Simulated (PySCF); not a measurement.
# C2F2O2: one change and its effect

System: C2F2O2 (Oxalyl fluoride), SMILES O=C(F)C(=O)F.
Method of run 1: TDDFT HF/def2-SVPD, vertical, gas phase, core orbitals frozen in the response (PySCF 2.14.0).

The geometry comes from this level: PBE0-D3(BJ)/def2-SVP. Text and figures count atoms from 1; the logs count them from 0 in places.

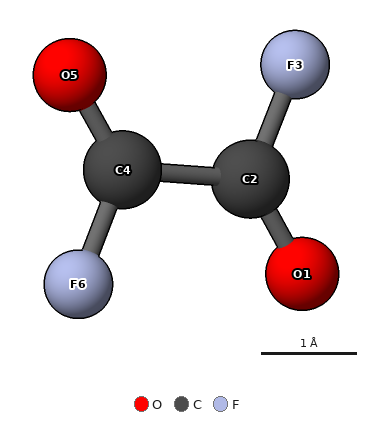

The structure as given in the input (ball-and-stick view, seen at a tilt; atoms are numbered from 1 in the order of the input). Bond lengths as drawn: C–C 1.53 Å, C–F 1.32 Å and C–O 1.18 Å.

### The input, run 1
```
{"job": {"kind": "uv", "xc": "HF", "basis": "def2-SVPD", "ip": true}, "charge": 0, "multiplicity": 1}
O     -1.360164    -0.864738    -0.659736
C     -0.755611    -0.025665    -0.095978
F     -1.306398     1.022232     0.479579
C      0.763248     0.016152     0.081648
O      1.368298     0.846763     0.657378
F      1.314501    -1.024179    -0.506884
```

The first line tells a small driver script what to run in PySCF; the rest is the geometry in Å.

Launched with:
```bash
OMP_NUM_THREADS=1 python <driver script> task.json out
```

Hardware: 1 CPU thread, shared host.

### Output (run 1)
```
final grid: 68040 points
cycle   1  E = -423.7085873801  dE =  1.489e+00  |g| = 1.205e+00  |ddm| = 3.046e+00
cycle   2  E = -423.8381557172  dE = -1.296e-01  |g| = 1.011e+00  |ddm| = 1.830e+00
cycle   3  E = -424.0167422587  dE = -1.786e-01  |g| = 8.887e-02  |ddm| = 8.801e-01
cycle   4  E = -424.0195919847  dE = -2.850e-03  |g| = 4.274e-02  |ddm| = 1.404e-01
cycle   5  E = -424.0202849305  dE = -6.929e-04  |g| = 1.584e-02  |ddm| = 6.620e-02
cycle   6  E = -424.0204318395  dE = -1.469e-04  |g| = 7.866e-03  |ddm| = 2.886e-02
cycle   7  E = -424.0204737178  dE = -4.188e-05  |g| = 1.683e-03  |ddm| = 2.262e-02
cycle   8  E = -424.0204752846  dE = -1.567e-06  |g| = 3.081e-04  |ddm| = 3.988e-03
cycle   9  E = -424.0204753362  dE = -5.157e-08  |g| = 6.257e-05  |ddm| = 7.758e-04
cycle  10  E = -424.0204753384  dE = -2.249e-09  |g| = 1.552e-05  |ddm| = 1.527e-04
cycle  11  E = -424.0204753386  dE = -1.271e-10  |g| = 3.579e-06  |ddm| = 4.155e-05
converged SCF energy = -424.0204753386

Static polarisability (au): isotropic 28.433, principal 19.875 27.504 37.921

Singlet excitations
state   eV       nm        f      main configurations
  1   5.2165    237.7   0.00036   H->L 0.88, H-2->L+11 0.08
  2   6.5526    189.2   0.00000   H-2->L 0.74, H->L+11 0.18
  3   8.9760    138.1   0.40395   H-1->L 0.86
  4   9.4789    130.8   0.00318   H-4->L 0.76
  5   9.7188    127.6   0.00002   H-3->L 0.85
  6  10.7092    115.8   0.00001   H-5->L 0.50, H-8->L 0.13, H-4->L+11 0.10
  7  11.2218    110.5   0.00000   H->L+1 0.85
  8  12.2031    101.6   0.16403   H->L+2 0.44, H-2->L+1 0.27, H->L+4 0.13
  9  12.2481    101.2   0.00647   H-6->L 0.75
 10  12.4626     99.5   0.00001   H-1->L+1 0.76, H-3->L+2 0.09

Triplet excitations (Tamm-Dancoff, eV): 4.6097 5.1889 5.7347 6.0230
Vertical ionisation energy (delta-SCF) = 12.6334 eV
```

For run 2 the input was changed thus:
```diff
-"xc": "HF"
+"xc": "PBE0"
```

How does run 2 compare with run 1?

The total energies belong to different methods, so their difference says nothing on which is more stable or more accurate. The HOMO goes from −14.39 to −9.83 eV. The LUMO goes from 0.71 to −3.44 eV. The lowest excitation goes from 5.22 to 4.30 eV. The strongest computed line goes from 8.98 to 7.92 eV (the strongest in each run, whichever transition that is). The method changes from HF to PBE0. The SCF takes 13 iterations against 11.

### Output (run 2)
```
coarse grid: 6520 points
cycle   1  E = -425.2645669902  dE =  1.323e+00  |g| = 1.197e+00  |ddm| = 3.137e+00
cycle   2  E = -424.2689821869  dE =  9.956e-01  |g| = 2.627e+00  |ddm| = 2.977e+00
cycle   3  E = -425.5375106464  dE = -1.269e+00  |g| = 2.171e-01  |ddm| = 2.117e+00
cycle   4  E = -425.5420453784  dE = -4.535e-03  |g| = 1.422e-01  |ddm| = 2.515e-01
cycle   5  E = -425.5453988293  dE = -3.353e-03  |g| = 1.167e-02  |ddm| = 9.344e-02
cycle   6  E = -425.5454258727  dE = -2.704e-05  |g| = 2.951e-03  |ddm| = 1.259e-02
cycle   7  E = -425.5454274751  dE = -1.602e-06  |g| = 6.187e-04  |ddm| = 2.800e-03
final grid: 68040 points
cycle   8  E = -425.6141017124  dE =  2.045e-06  |g| = 1.219e-02  |ddm| = 4.552e-02
cycle   9  E = -425.6140149866  dE =  8.673e-05  |g| = 2.485e-02  |ddm| = 2.597e-02
cycle  10  E = -425.6141284518  dE = -1.135e-04  |g| = 1.263e-03  |ddm| = 1.786e-02
cycle  11  E = -425.6141287054  dE = -2.536e-07  |g| = 1.155e-04  |ddm| = 8.843e-04
cycle  12  E = -425.6141287077  dE = -2.290e-09  |g| = 3.704e-05  |ddm| = 1.399e-04
cycle  13  E = -425.6141287080  dE = -2.981e-10  |g| = 5.268e-06  |ddm| = 3.872e-05
converged SCF energy = -425.6141287080

Static polarisability (au): isotropic 31.001, principal 21.186 31.588 40.230

Singlet excitations
state   eV       nm        f      main configurations
  1   4.3018    288.2   0.00023   H->L 0.99
  2   5.7734    214.8   0.00000   H-1->L 0.95
  3   7.2469    171.1   0.00031   H-4->L 0.99
  4   7.9244    156.5   0.20182   H-2->L 0.93
  5   7.9820    155.3   0.00013   H-3->L 0.95
  6   8.4657    146.5   0.00006   H->L+2 0.68, H-5->L 0.27
  7   8.8044    140.8   0.00006   H-5->L 0.71, H->L+2 0.26
  8   8.9766    138.1   0.00000   H->L+1 0.98
  9   9.7226    127.5   0.01023   H-6->L 0.96
 10   9.9133    125.1   0.09008   H->L+3 0.92

Triplet excitations (Tamm-Dancoff, eV): 3.6739 5.2304 5.4669 5.8639
Vertical ionisation energy (delta-SCF) = 12.3138 eV
Vertical electron affinity (delta-SCF) = 1.0452 eV
```

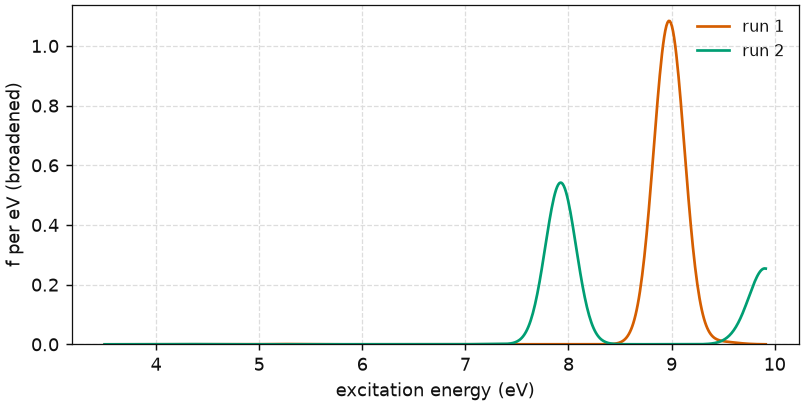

Absorption of the two runs from their computed states, each broadened by a Gaussian of 0.35 eV full width; the range ends where the shorter list of states ends.

### The two runs side by side

```csv
quantity,run 1,run 2
outcome,converged,converged
total energy (hartree),−424.020475,−425.614129
HOMO (eV),−14.39,−9.83
LUMO (eV),0.71,−3.44
dipole moment (D),0.01,0.01
lowest excitation (eV),5.22,4.30
SCF iterations,11,13
strongest computed line (eV),8.98,7.92
basis functions,132,132
wall time (shared host),4.5 s,19 s
```

Hardware for the timed runs behind this: one thread of Intel Xeon Platinum 8375C. The machines were shared with other jobs.
